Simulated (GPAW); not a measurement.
# Work function of 1T-CdCl2 monolayer at several levels, part 2 of 2

How far do functional and basis move the work function of 1T-CdCl2 monolayer? Where a layer proves gapped, the work function hangs on where the smearing puts the Fermi level, and the band edges take its place.

GPAW 26.7.0; GPAW, PAW setups; layer in a repeated cell with vacuum, relaxation of atoms and in-plane cell (the session's first sound run).

So far, upper work function (eV): step 3 (plane waves, PBE) 5.79; step 4 (OptPBE vdW: xc = "optPBE-vdW", GPAW, PAW setups, GPAW) 5.93; step 5 (self-consistent run: xc = "revPBE") 5.70; step 6 (self-consistent run: xc = "LDA") 6.04; step 7 (self-consistent run: xc = "vdW-DF2", GPAW, PAW setups, GPAW) 6.10.

## Step 8: Self-consistent run: xc = "RPBE"

Level of this step: GPAW, PAW setups; slab in vacuum (GPAW).

The same geometry under RPBE, to see how far the functional moves the levels against the vacuum.

Contents of run.py:

```python
import json
import numpy as np
from ase import Atoms
from gpaw import GPAW, PW

slab = Atoms(
    ['Cl', 'Cd', 'Cl'],
    positions=[
        [1.94569, 1.12334, 7.00000],
        [-0.00000, 0.00000, 8.44155],
        [-0.00000, 2.24669, 9.88309]],
    cell=[[3.89137, 0.0, 0.0], [-1.94569, 3.37003, 0.0], [0.0, 0.0, 16.8831]],
    pbc=[True, True, False])

slab.calc = GPAW(mode=PW(400), xc='RPBE', kpts={'size': (9, 9, 1), 'gamma': True},
                 occupations={'name': 'fermi-dirac', 'width': 0.05}, nbands='160%',
                 convergence={'density': 1e-05}, maxiter=200,
                 poissonsolver={'dipolelayer': 'xy'},
                 symmetry={'tolerance': 1e-3}, txt='slab.txt')
result = {}
energy = slab.get_potential_energy()
fermi = slab.calc.get_fermi_level()
v = slab.calc.get_electrostatic_potential().mean((0, 1)) - fermi
n = slab.calc.get_pseudo_density().mean((0, 1))
L = slab.cell[2, 2]
z = np.arange(len(v)) * L / len(v)
low, high = slab.positions[:, 2].min(), slab.positions[:, 2].max()
below, above = np.interp([low - 4.8, high + 4.8], z, v)
slopes = [np.interp(x, z, np.gradient(v, z)) for x in (low - 4.8, high + 4.8)]
eps = np.array([[slab.calc.get_eigenvalues(k, s) for k in range(len(slab.calc.get_ibz_k_points()))]
                for s in range(slab.calc.get_number_of_spins())]) - fermi
top, bottom = eps[eps < 0].max(), eps[eps > 0].min()
dipole = slab.get_dipole_moment()[2]
print(f'energy {energy:.4f} eV, Fermi level {fermi:.4f} eV, dipole {dipole:.5f} e A')
print(f'potential 4.8 A off the faces, from the Fermi level: lower {below:.4f} eV, upper {above:.4f} eV')
print(f'slope of the potential there: lower {slopes[0]:.5f}, upper {slopes[1]:.5f} eV/A')
print(f'nearest levels on the mesh: {top:.4f} and {bottom:.4f} eV')
print('magnetic moment', round(slab.get_magnetic_moment(), 3))
result.update(energy=energy, fermi=fermi, dipole=dipole, below=below, above=above, slopes=slopes, edges=[top, bottom],
              z=z.tolist(), v=v.tolist(), n=n.tolist(), positions=slab.positions.tolist(),
              forces=slab.get_forces(apply_constraint=False).tolist(), moments=slab.get_magnetic_moments().tolist())
json.dump(result, open('result.json', 'w'))
```

Launch:

```bash
> OMP_NUM_THREADS=1 OPENBLAS_NUM_THREADS=1 python run.py
```

The log of the run:

```text
energy -6.9449 eV, Fermi level -2.5722 eV, dipole -0.00016 e A
potential 4.8 A off the faces, from the Fermi level: lower 5.7028 eV, upper 5.7039 eV
slope of the potential there: lower -0.00003, upper 0.00003 eV/A
nearest levels on the mesh: -2.2595 and 1.7801 eV
magnetic moment 0.0
```

It took 15 s on 1 thread of Arm Neoverse V2, shared host; peak memory 0.18 GiB.

Numbers from this step:

* levels nearest the Fermi level on the mesh: -2.260, 1.780 eV from the Fermi level
* upper work function: 5.704 eV
* lower work function: 5.703 eV
* upper ionisation energy: 7.963 eV

The highest filled level lies 2.26 eV under the Fermi level, so the ionisation energy from the upper face is 5.704 + 2.26 = 7.963 eV, against 8.023 eV in the base run.

## Step 9: Real-space grid: mode = "fd"

A real-space grid is a second complete basis, so it checks the plane-wave result.

run.py: that of step 8 with these lines changed.

```diff
@@ -3,3 +3,3 @@
 from ase import Atoms
-from gpaw import GPAW, PW
+from gpaw import GPAW
 
@@ -14,3 +14,3 @@
 
-slab.calc = GPAW(mode=PW(400), xc='RPBE', kpts={'size': (9, 9, 1), 'gamma': True},
+slab.calc = GPAW(mode='fd', h=0.18, xc='PBE', kpts={'size': (9, 9, 1), 'gamma': True},
                  occupations={'name': 'fermi-dirac', 'width': 0.05}, nbands='160%',
```

The log of the run:

```text
energy -7.8425 eV, Fermi level -5.5897 eV, dipole -0.00014 e A
potential 4.8 A off the faces, from the Fermi level: lower 5.5892 eV, upper 5.5902 eV
slope of the potential there: lower -0.00001, upper 0.00001 eV/A
nearest levels on the mesh: -2.4330 and 1.4691 eV
magnetic moment 0.0
```

Run time: 53 s. Hardware: 1 thread; peak memory 0.42 GiB.

This step gave:

```
dipole along the normal                    : -1.37e-4 e·Å
levels nearest the Fermi level on the mesh : -2.433, 1.469 eV from the Fermi level
upper work function                        : 5.590 eV
lower work function                        : 5.589 eV
upper ionisation energy                    : 8.023 eV
```

The highest filled level lies 2.43 eV under the Fermi level, so the ionisation energy from the upper face is 5.590 + 2.43 = 8.023 eV, against 8.023 eV in the base run.

## Step 10: Atomic orbitals: mode = "lcao"

Atom-centred orbitals end a few angstrom from the surface, which tests how much the density's tail matters.

run.py: that of step 9 with these lines changed.

```diff
@@ -14,4 +14,4 @@
 
-slab.calc = GPAW(mode='fd', h=0.18, xc='PBE', kpts={'size': (9, 9, 1), 'gamma': True},
-                 occupations={'name': 'fermi-dirac', 'width': 0.05}, nbands='160%',
+slab.calc = GPAW(mode='lcao', basis='dzp', h=0.18, xc='PBE', kpts={'size': (9, 9, 1), 'gamma': True},
+                 occupations={'name': 'fermi-dirac', 'width': 0.05}, nbands='120%',
                  convergence={'density': 1e-05}, maxiter=200,
```

The log of the run:

```text
energy -6.8743 eV, Fermi level -4.9710 eV, dipole -0.00014 e A
potential 4.8 A off the faces, from the Fermi level: lower 4.9705 eV, upper 4.9715 eV
slope of the potential there: lower 0.00000, upper 0.00000 eV/A
nearest levels on the mesh: -3.0977 and 0.9606 eV
magnetic moment 0.0
```

Run time: 18 s. Hardware: 1 thread; peak memory 0.25 GiB.

Numbers from this step:

| Item | Value |
| --- | --- |
| levels nearest the Fermi level on the mesh | -3.098, 0.9606 eV from the Fermi level |
| upper work function | 4.972 eV |
| lower work function | 4.971 eV |
| upper ionisation energy | 8.069 eV |

The electrostatic potential energy of an electron (without an applied field's), less the Fermi level, planar mean by z:

```csv
z (Å),"electrostatic potential energy of an electron (without an applied field's), less the Fermi level, planar mean (eV)"
0,4.97
1,4.97
2,4.97
3,4.97
4,4.97
5,4.95
6,3.78
7,-12.0
8,-7.03
9,-5.34
10,-10.8
11,4.20
12,4.96
13,4.97
14,4.97
15,4.97
16,4.97
```

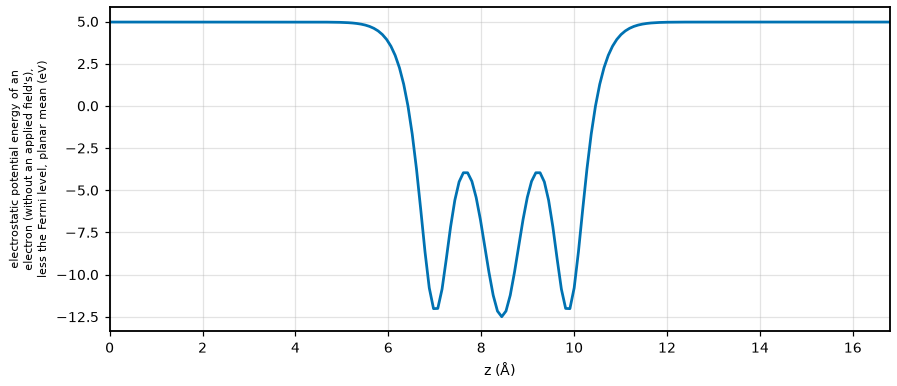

Electrostatic potential energy of an electron (without an applied field's), less the Fermi level, planar mean against z.

The highest filled level lies 3.10 eV under the Fermi level, so the ionisation energy from the upper face is 4.972 + 3.10 = 8.069 eV, against 8.023 eV in the base run.

## Step 11: All levels side by side

Times are for 1 thread of Arm Neoverse V2, shared host. The series side by side:

```csv
no.,run,upper ionisation energy (eV),time,memory (GiB)
1,pw,8.023,14 s,0.18
2,optPBE vdW,8.250,21 s,0.32
3,revPBE,7.951,15 s,0.18
4,LDA,8.193,14 s,0.18
5,vdW DF2,8.426,22 s,0.32
6,RPBE,7.963,15 s,0.18
7,fd,8.023,53 s,0.42
8,lcao,8.069,18 s,0.25
```

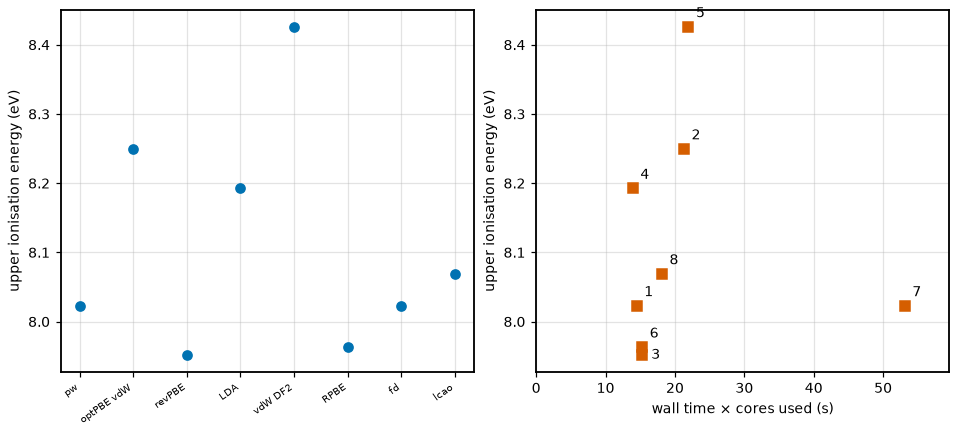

The series as plots; the last panel sets the first result against cost, with the runs numbered as in the table.

## Step 12: Side by side

Results and costs are gathered.

This step: comparison of work functions, dipole and cost (GPAW 26.7.0).

Ladder, by row:

```csv
step,code,"work function, upper (eV)","work function, lower (eV)",dipole (e Å),wall time (s),peak memory (GiB),threads
pw,GPAW,5.791,5.79,-1.57e-4,14.48,0.18,1
optPBE-vdW,GPAW,5.928,5.927,-1.57e-4,21.29,0.32,1
revPBE,GPAW,5.696,5.695,-1.57e-4,15.26,0.18,1
LDA,GPAW,6.035,6.034,-1.56e-4,13.91,0.18,1
vdW-DF2,GPAW,6.097,6.096,-1.57e-4,21.93,0.32,1
RPBE,GPAW,5.704,5.703,-1.57e-4,15.26,0.18,1
fd,GPAW,5.59,5.589,-1.37e-4,53.11,0.42,1
lcao,GPAW,4.972,4.971,-1.37e-4,18.11,0.25,1
```

## Step 13: A changed run

One more run, with changed settings.

This step: GPAW, PAW setups; slab in vacuum (GPAW 26.7.0).

run.py: that of step 10 with these lines changed.

```diff
@@ -14,5 +14,5 @@
 
-slab.calc = GPAW(mode='lcao', basis='dzp', h=0.18, xc='PBE', kpts={'size': (9, 9, 1), 'gamma': True},
-                 occupations={'name': 'fermi-dirac', 'width': 0.05}, nbands='120%',
-                 convergence={'density': 1e-05}, maxiter=200,
+slab.calc = GPAW(mode='fd', h=0.4, xc='PBE', kpts={'size': (9, 9, 1), 'gamma': True},
+                 occupations={'name': 'fermi-dirac', 'width': 0.05}, nbands='160%',
+                 convergence={'density': 1e-05}, maxiter=75,
                  poissonsolver={'dipolelayer': 'xy'},
```

The log of the run:

```text
energy -8.4160 eV, Fermi level -5.4100 eV, dipole -0.00014 e A
potential 4.8 A off the faces, from the Fermi level: lower 5.4095 eV, upper 5.4105 eV
slope of the potential there: lower -0.00002, upper 0.00002 eV/A
nearest levels on the mesh: -2.5945 and 1.4987 eV
magnetic moment 0.0
```

Elapsed: 7.5 s, on 1 thread; peak memory 0.13 GiB.

The run finished. A setting was moved off its sound value on purpose, so it serves as a test and not as the result.

The fault put into the input: a grid far too coarse (mode = "fd" and h = 0.4).

The two runs compared:

```csv
quantity,this run,sound run,difference
upper work function (eV),5.4105,5.7915,-0.381
lower work function (eV),5.4095,5.7904,-0.381
upper ionisation energy (eV),8.0050,8.0233,-0.0183
```

The two runs differ clearly in the lower work function: 5.41 eV against 5.79 eV.

## Step 14: Outcome

* work function, both faces (Fermi level placed in the gap by the smearing): 5.79 eV
* ionisation energy from the upper face (highest filled level on the mesh): 8.02 eV
* electron affinity from the upper face (lowest empty Kohn-Sham level on the mesh): 4.12 eV
* dipole along the normal: -1.6e-4 e Å, near the numerical noise

With plane waves and PBE the ionisation energy from the upper face is 8.02 eV and the Kohn-Sham electron affinity 4.12 eV. The levels nearest the Fermi level on the mesh lie 3.90 eV apart, so the slab is gapped there: the smearing puts the Fermi level inside the gap, and from either face the ionisation energy is the work function plus 2.2 eV. Both are Kohn-Sham levels on the mesh, and semilocal gaps are too small, so the affinity tends to come out too large and the ionisation energy too small. Work functions of a gapped slab move with the place of the Fermi level in the gap; over the runs without a planted fault the highest filled level on the mesh lies 7.95 (revPBE) to 8.43 eV (vdW-DF2) under the upper vacuum level. The layer's cell and atoms come from the relaxation; spin-orbit coupling and temperature are left out.

[Logs are printed without paths, hosts, clocks, repeated set-up lines and the standing remarks that a program may print on its own settings, such as how far it seeks lower states.]

[Hosts, paths, dates, database ids (printed as entryN), source tags and the programs' standing remarks are cut or masked in the printed files.]
